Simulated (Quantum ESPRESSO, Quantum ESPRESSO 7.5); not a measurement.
# blue phosphorene, 1 layer: a series in biaxial strain

What law, if any, do the results for blue phosphorene, 1 layer follow against biaxial strain?

Calculated with Quantum ESPRESSO 7.5; plane-wave DFT, PBE, GBRV ultrasoft pseudopotentials.

## 1. Set-up

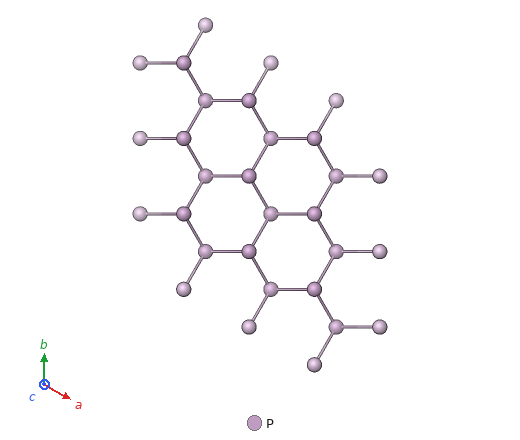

Start, viewed from above; phosphorus pink. 3×3×1 cells are drawn. Some periodic images of atoms are drawn too.

The cell holds 2 atoms: 2 P. Its edges and angles: a = 3.280 Å, b = 3.280 Å, c = 16.240 Å, α = 90.0°, β = 90.0°, γ = 120.0°. It derives from P. Vacuum lies along c.

Set-up: Cell and atoms are first relaxed; each strained cell is then held and the atoms relax in it. A periodic run with 15 Å of vacuum in the starting cell gives the vacuum levels, and bands follow along a path.

Members -2, -1, 0, 1 and 2 took the same steps and show in the table alone.

## 2. Relaxing cell and ions of the reference

What the set-up leaves free in this member is relaxed.

ref.relax.in

```
&control
  prefix = 'ref.relax'
  outdir = './out'
  pseudo_dir = './pseudo'
  nstep = 80
  forc_conv_thr = 0.0004
  calculation = 'vc-relax'
  etot_conv_thr = 1e-06
/
&system
  ibrav = 0
  nat = 2
  ntyp = 1
  ecutwfc = 50
  ecutrho = 250
  occupations = 'smearing'
  smearing = 'fd'
  degauss = 0.004
/
&electrons
  conv_thr = 1e-09
  mixing_beta = 0.4
  electron_maxstep = 120
  mixing_mode = 'plain'
/
&ions
/
&cell
  cell_dofree = '2Dxy'
  press_conv_thr = 0.3
/
ATOMIC_SPECIES
  P   30.9738  p_pbe_v1.5.uspp.F.UPF
CELL_PARAMETERS angstrom
  3.28000000000000 0.00000000000000 0.00000000000000
  -1.64000000000000 2.84056332441296 0.00000000000000
  0.00000000000000 0.00000000000000 16.24000000000000
ATOMIC_POSITIONS crystal
  P   0.666666666700 0.333333333300 0.461822660099
  P   0.333333333300 0.666666666700 0.538177339901
K_POINTS automatic
  12 12 1 0 0 0
```

Run with:

```sh
$ OMP_NUM_THREADS=1 mpirun -n 4 pw.x -nk 4 -in ref.relax.in > ref.relax.out
```

Output:

```text
Program PWSCF v.7.5 starts
[citation notice left out]

     Parallel version (MPI & OpenMP), running on       4 processor cores
     Number of MPI processes:                 4
     Threads/MPI process:                     1

     MPI processes distributed on     1 nodes
[...]
Current dimensions of program PWSCF are:
     Max number of different atomic species (ntypx) = 10
     Max number of k-points (npk) =  40000
     Max angular momentum in pseudopotentials (lmaxx) =  4
     Message from routine setup:
     using ibrav=0 with symmetry is DISCOURAGED, use correct ibrav instead

     K-points division:     npool     =       4
     Subspace diagonalization in iterative solution of the eigenvalue problem:
     a serial algorithm will be used

     G-vector sticks info
     --------------------
     sticks:   dense  smooth     PW     G-vecs:    dense   smooth      PW
     Sum         661     517    163                68219    48583    8061

     Using Slab Decomposition

     bravais-lattice index     =            0
     lattice parameter (alat)  =       6.1983  a.u.
     unit-cell volume          =    1021.0828 (a.u.)^3
     number of atoms/cell      =            2
     number of atomic types    =            1
     number of electrons       =        10.00
     number of Kohn-Sham states=            9
     kinetic-energy cutoff     =      50.0000  Ry
     charge density cutoff     =     250.0000  Ry
     scf convergence threshold =      1.0E-09
     mixing beta               =       0.4000
     number of iterations used =            8  plain     mixing
     energy convergence thresh.=      1.0E-06
     force convergence thresh. =      4.0E-04
     press convergence thresh. =      3.0E-01
     Exchange-correlation=  SLA  PW   PBX  PBC
                           (   1   4   3   4   0   0   0)
     nstep                     =           80

     celldm(1)=   6.198302  celldm(2)=   0.000000  celldm(3)=   0.000000
     celldm(4)=   0.000000  celldm(5)=   0.000000  celldm(6)=   0.000000

     crystal axes: (cart. coord. in units of alat)
               a(1) = (   1.000000   0.000000   0.000000 )
               a(2) = (  -0.500000   0.866025   0.000000 )
               a(3) = (   0.000000   0.000000   4.951220 )

     reciprocal axes: (cart. coord. in units 2 pi/alat)
               b(1) = (  1.000000  0.577350 -0.000000 )
               b(2) = (  0.000000  1.154701  0.000000 )
               b(3) = (  0.000000 -0.000000  0.201970 )

     PseudoPot. # 1 for P  read from file:
     ./pseudo/p_pbe_v1.5.uspp.F.UPF
     Pseudo is Ultrasoft + core correction, Zval =  5.0
     Generated by new atomic code, or converted to UPF format
     Using radial grid of  903 points,  6 beta functions with:
                l(1) =   0
                l(2) =   0
                l(3) =   1
                l(4) =   1
                l(5) =   2
                l(6) =   2
     Q(r) pseudized with  8 coefficients,  rinner =    1.300   1.300   1.300
                                                       1.300   1.300

     atomic species   valence    mass     pseudopotential
     P                 5.00    30.97380     P ( 1.00)

     12 Sym. Ops., with inversion, found

   Cartesian axes

     site n.     atom                  positions (alat units)
         1        P      tau(   1) = (   0.5000000   0.2886751   2.2865854  )
         2        P      tau(   2) = (  -0.0000000   0.5773503   2.6646341  )

     number of k points=    19  Fermi-Dirac smearing, width (Ry)=  0.0040
                       cart. coord. in units 2pi/alat
        k(    1) = (   0.0000000   0.0000000   0.0000000), wk =   0.0138889
        k(    2) = (   0.0000000   0.0962250   0.0000000), wk =   0.0833333
        k(    3) = (   0.0000000   0.1924501   0.0000000), wk =   0.0833333
        k(    4) = (   0.0000000   0.2886751   0.0000000), wk =   0.0833333
        k(    5) = (   0.0000000   0.3849002   0.0000000), wk =   0.0833333
        k(    6) = (   0.0000000   0.4811252   0.0000000), wk =   0.0833333
        k(    7) = (   0.0000000  -0.5773503   0.0000000), wk =   0.0416667
        k(    8) = (   0.0833333   0.1443376   0.0000000), wk =   0.0833333
        k(    9) = (   0.0833333   0.2405626   0.0000000), wk =   0.1666667
        k(   10) = (   0.0833333   0.3367877   0.0000000), wk =   0.1666667
[...]
k(   19) = (   0.3333333   0.5773503   0.0000000), wk =   0.0277778

     Dense  grid:    68219 G-vectors     FFT dimensions: (  32,  32, 160)

     Smooth grid:    48583 G-vectors     FFT dimensions: (  27,  27, 144)

     Estimated max dynamical RAM per process >     103.07 MB

     Estimated total dynamical RAM >     362.32 MB

     Initial potential from superposition of free atoms

     starting charge       9.9997, renormalised to      10.0000

     negative rho (up, down):  4.069E-05 0.000E+00
     Starting wfcs are    8 randomized atomic wfcs +    1 random wfcs

     total cpu time spent up to now is        0.7 secs

     per-process dynamical memory:    44.4 Mb

     Self-consistent Calculation

     iteration #  1     ecut=    50.00 Ry     beta= 0.40
     Davidson diagonalization with overlap
     ethr =  1.00E-02,  avg # of iterations =  4.6

     Threshold (ethr) on eigenvalues was too large:
     Diagonalizing with lowered threshold

     Davidson diagonalization with overlap
     ethr =  3.07E-04,  avg # of iterations =  3.1

     negative rho (up, down):  5.577E-06 0.000E+00

     total cpu time spent up to now is        1.9 secs

     total energy              =     -31.03303037 Ry
     estimated scf accuracy    <       0.03080614 Ry

     iteration #  2     ecut=    50.00 Ry     beta= 0.40
[...]
negative rho (up, down):  3.174E-05 0.000E+00

[...]
total energy              =     -31.03175433 Ry
     estimated scf accuracy    <       0.00889871 Ry

     iteration #  3     ecut=    50.00 Ry     beta= 0.40
[...]
negative rho (up, down):  4.214E-05 0.000E+00

[...]
total energy              =     -31.03224951 Ry
     estimated scf accuracy    <       0.00022937 Ry

     iteration #  4     ecut=    50.00 Ry     beta= 0.40
[...]
negative rho (up, down):  4.945E-05 0.000E+00

[...]
total energy              =     -31.03240251 Ry
     estimated scf accuracy    <       0.00001539 Ry

     iteration #  5     ecut=    50.00 Ry     beta= 0.40
[...]
negative rho (up, down):  5.406E-05 0.000E+00

[...]
CELL_PARAMETERS (angstrom)
   3.280099222   0.000000000   0.000000000
  -1.640049611   2.840649253   0.000000000
   0.000000000   0.000000000  16.240000000

ATOMIC_POSITIONS (crystal)
P                0.6666666667        0.3333333333        0.4617995765
P                0.3333333333        0.6666666667        0.5382004235
End final coordinates

[...]
Final scf calculation at the relaxed structure.
     The G-vectors are recalculated for the final unit cell
     Results may differ from those at the preceding step.

     G-vector sticks info
     --------------------
     sticks:   dense  smooth     PW     G-vecs:    dense   smooth      PW
     Sum         661     517    163                68219    48583    8061

     Using Slab Decomposition

     bravais-lattice index     =            0
     lattice parameter (alat)  =       6.1983  a.u.
     unit-cell volume          =    1021.1445 (a.u.)^3
     number of atoms/cell      =            2
     number of atomic types    =            1
     number of electrons       =        10.00
     number of Kohn-Sham states=            9
     kinetic-energy cutoff     =      50.0000  Ry
     charge density cutoff     =     250.0000  Ry
     scf convergence threshold =      1.0E-09
     mixing beta               =       0.4000
     number of iterations used =            8  plain     mixing
     press convergence thresh. =      3.0E-01
     Exchange-correlation=  SLA  PW   PBX  PBC
                           (   1   4   3   4   0   0   0)

     celldm(1)=   6.198302  celldm(2)=   0.000000  celldm(3)=   0.000000
     celldm(4)=   0.000000  celldm(5)=   0.000000  celldm(6)=   0.000000

     crystal axes: (cart. coord. in units of alat)
               a(1) = (   1.000030   0.000000   0.000000 )
               a(2) = (  -0.500015   0.866052   0.000000 )
               a(3) = (   0.000000   0.000000   4.951220 )

     reciprocal axes: (cart. coord. in units 2 pi/alat)
               b(1) = (  0.999970  0.577333 -0.000000 )
               b(2) = ( -0.000000  1.154666  0.000000 )
               b(3) = (  0.000000 -0.000000  0.201970 )

     PseudoPot. # 1 for P  read from file:
     ./pseudo/p_pbe_v1.5.uspp.F.UPF
     Pseudo is Ultrasoft + core correction, Zval =  5.0
     Generated by new atomic code, or converted to UPF format
     Using radial grid of  903 points,  6 beta functions with:
                l(1) =   0
                l(2) =   0
                l(3) =   1
                l(4) =   1
                l(5) =   2
                l(6) =   2
     Q(r) pseudized with  8 coefficients,  rinner =    1.300   1.300   1.300
                                                       1.300   1.300

     atomic species   valence    mass     pseudopotential
     P                 5.00    30.97380     P ( 1.00)

     12 Sym. Ops., with inversion, found

   Cartesian axes

     site n.     atom                  positions (alat units)
         1        P      tau(   1) = (   0.5000151   0.2886839   2.2864711  )
         2        P      tau(   2) = (  -0.0000000   0.5773677   2.6647484  )

     number of k points=    19  Fermi-Dirac smearing, width (Ry)=  0.0040
                       cart. coord. in units 2pi/alat
        k(    1) = (   0.0000000   0.0000000   0.0000000), wk =   0.0138889
        k(    2) = (  -0.0000000   0.0962221   0.0000000), wk =   0.0833333
        k(    3) = (  -0.0000000   0.1924443   0.0000000), wk =   0.0833333
        k(    4) = (  -0.0000000   0.2886664   0.0000000), wk =   0.0833333
        k(    5) = (  -0.0000000   0.3848885   0.0000000), wk =   0.0833333
        k(    6) = (  -0.0000000   0.4811107   0.0000000), wk =   0.0833333
        k(    7) = (   0.0000000  -0.5773328   0.0000000), wk =   0.0416667
        k(    8) = (   0.0833308   0.1443332   0.0000000), wk =   0.0833333
        k(    9) = (   0.0833308   0.2405553   0.0000000), wk =   0.1666667
        k(   10) = (   0.0833308   0.3367775   0.0000000), wk =   0.1666667
[...]
k(   19) = (   0.3333233   0.5773328   0.0000000), wk =   0.0277778

     Dense  grid:    68219 G-vectors     FFT dimensions: (  32,  32, 160)

     Smooth grid:    48583 G-vectors     FFT dimensions: (  27,  27, 144)

     Estimated max dynamical RAM per process >     103.59 MB

     Estimated total dynamical RAM >     364.41 MB

     Initial potential from superposition of free atoms

     starting charge       9.9997, renormalised to      10.0000

     negative rho (up, down):  4.070E-05 0.000E+00
     Starting wfcs are    8 randomized atomic wfcs +    1 random wfcs

     total cpu time spent up to now is       12.7 secs

     per-process dynamical memory:    44.5 Mb

     Self-consistent Calculation

     iteration #  1     ecut=    50.00 Ry     beta= 0.40
     Davidson diagonalization with overlap
     c_bands:  2 eigenvalues not converged
     c_bands:  1 eigenvalues not converged
     ethr =  1.00E-06,  avg # of iterations = 18.5

     negative rho (up, down):  5.771E-06 0.000E+00

     total cpu time spent up to now is       15.0 secs

     total energy              =     -31.03322960 Ry
     estimated scf accuracy    <       0.03140954 Ry

[...]
iteration #  8     ecut=    50.00 Ry     beta= 0.40
[...]
negative rho (up, down):  6.233E-05 0.000E+00

[...]
End of self-consistent calculation

          k = 0.0000 0.0000 0.0000 (  6015 PWs)   bands (ev):

   -17.1635  -9.4418  -3.4463  -3.1790  -3.1790   0.7170   0.8525   0.8525
     2.3468

          k =-0.0000 0.0962 0.0000 (  6030 PWs)   bands (ev):

   -17.0517  -9.3677  -4.0617  -3.4265  -3.3812   0.5336   1.1686   1.5780
     2.4898

          k =-0.0000 0.1924 0.0000 (  6044 PWs)   bands (ev):

   -16.7186  -9.1918  -5.6451  -3.9614  -3.2164  -0.1342   1.8065   2.5655
     2.8818

          k =-0.0000 0.2887 0.0000 (  6082 PWs)   bands (ev):

   -16.1724  -9.2090  -6.9292  -4.5133  -3.0873  -0.7987   1.9744   2.2566
     3.4453

          k =-0.0000 0.3849 0.0000 (  6096 PWs)   bands (ev):

   -15.4354 -10.0792  -7.0873  -4.9542  -3.3139  -1.1139   1.0722   2.3641
     4.2155

          k =-0.0000 0.4811 0.0000 (  6104 PWs)   bands (ev):

   -14.5849 -11.3141  -6.5601  -5.2322  -3.9583  -1.0803   0.5942   2.3229
     3.6988

[...]
the Fermi energy is    -2.0660 ev

!    total energy              =     -31.03241793 Ry
     estimated scf accuracy    <          2.4E-10 Ry
     smearing contrib. (-TS)   =      -0.00000000 Ry
     internal energy E=F+TS    =     -31.03241793 Ry

     The total energy is F=E-TS. E is the sum of the following terms:
     one-electron contribution =    -123.18433747 Ry
     hartree contribution      =      63.13873309 Ry
     xc contribution           =     -11.76527534 Ry
     ewald contribution        =      40.77846180 Ry

     convergence has been achieved in   8 iterations

     negative rho (up, down):  6.233E-05 0.000E+00

     Forces acting on atoms (cartesian axes, Ry/au):

     atom    1 type  1   force =    -0.00000000   -0.00000000   -0.00022470
     atom    2 type  1   force =     0.00000000    0.00000000    0.00022470

     Total force =     0.000318     Total SCF correction =     0.000003

     Computing stress (Cartesian axis) and pressure

     negative rho (up, down):  6.233E-05 0.000E+00
          total   stress  (Ry/bohr**3)                   (kbar)     P=        0.10
   0.00000078  -0.00000000   0.00000000            0.12       -0.00        0.00
  -0.00000000   0.00000078   0.00000000           -0.00        0.12        0.00
   0.00000000   0.00000000   0.00000049            0.00        0.00        0.07

[...]
=------------------------------------------------------------------------------=
   JOB DONE.
=------------------------------------------------------------------------------=
```

Elapsed: 21 s, on 4 MPI ranks of Arm Neoverse V1, shared host; peak memory 0.44 GiB; 83 s of CPU time.

Little changed from the start: no atom moved by 0.005 Å and no cell edge by 0.1 %.

 The last row is no step: it is a fresh SCF in the final cell with a new plane-wave basis, +0 meV from the row before.

Numbers from this step:

```
free energy  : -422.2176 eV
Fermi energy : -2.066 eV
```

(Continued in part 2 of 5.)

[Logs are printed without paths, hosts, clocks, repeated set-up lines and the standing remarks that a program may print on its own settings, such as how far it seeks lower states.]

[Hosts, paths, dates, database ids (printed as entryN), source tags and the programs' standing remarks are cut or masked in the printed files.]

[Maps of the electrostatic potential energy from the unnamed code leave out the sawtooth potential of an applied field or a dipole correction, so their vacuum need not be flat; planar profiles and work functions include it.]
